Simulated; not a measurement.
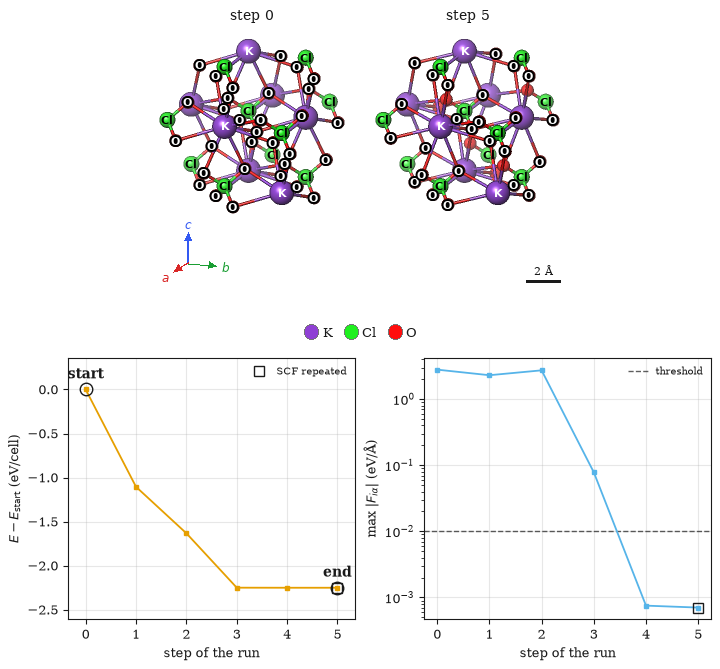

First and last geometry of a relaxation of a crystal of KClO$_{4}$ (set up in F-43m), with the history of the run. A ball-and-stick model of the atoms within 5.8 Å of the atom that moves most (axes of the conventional cell (4 times the calculation's cell)), seen slightly off an axis. Lengths and directions refer to the drawn axes.

Case: the database's cell, atoms relaxed.

Computed with DFT PBEsol, scalar-relativistic, plane waves, PAW. Set-up: plane-wave cutoff 420 eV; k-point mesh 6 × 6 × 6; occupations gaussian; smearing width 0.02 eV; no spin polarisation; atoms relaxed in a fixed cell; force threshold 0.01 eV/Å; at most 40 steps.

Q: Read the history and describe the run.

A: It converged. The largest moves, 0.19 Å, are those of O atoms. K and Cl stay in place. The lattice vectors keep their values. Some distances before and after: Cl–O 1.643 → 1.458 Å, K–O 3.092 → 3.129 Å. Among the angles between lasting bonds that change: K–O–Cl 99.6° → 102.9°, K–O–K 117.3° → 115.2°. The space group stays F-43m (No. 216). The energy falls by 2.251 eV per cell of the calculation in 4 accepted moves (5 points after the start). The largest force component goes from 2.8 to 0.0007 eV/Å. 1 step only repeated the SCF at the same geometry.

Cost: the PBEsol relaxation behind this (6 atoms in its input) needed 24 s of wall time on one thread of Arm Neoverse V2, with a peak memory of 0.33 GiB. Launch command: `dft run input.yaml --threads 1 --pin off --max-ram 2560MiB --backend cpu --events-out ev --progress --plain --runs-dir out`. The host was shared with other jobs. The program was a development build.
